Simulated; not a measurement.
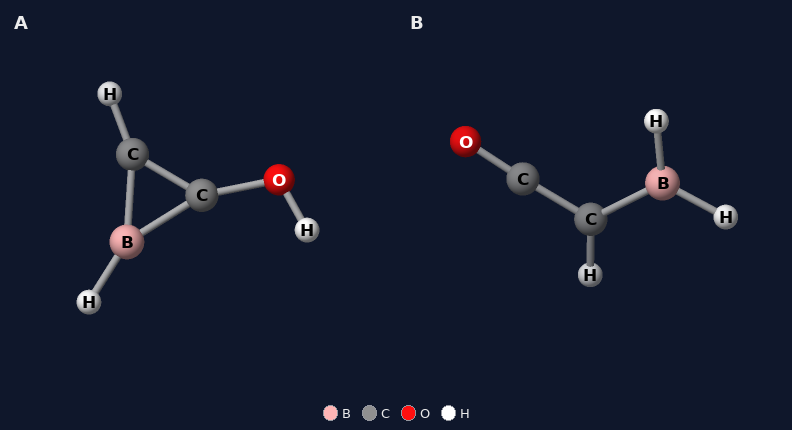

2 stationary structures of one formula. Geometries: PBE-D4/def2-SVP. Electronic energies: PBE-D4/def2-SVP, without zero-point energy. No frequency run is at hand to confirm each as a minimum. Each is one conformer, not always the lowest.

### Rank them by energy, lowest first.

B is lowest (Cs); A lies 0.817 eV above it (Cs).

Run times: of two timed runs behind this (inputs of 7 atoms), the shorter needed 10 s of wall time and the longer 13 s, on 2 threads of Arm Neoverse V2. The hosts were shared with other jobs. The program was a development build.
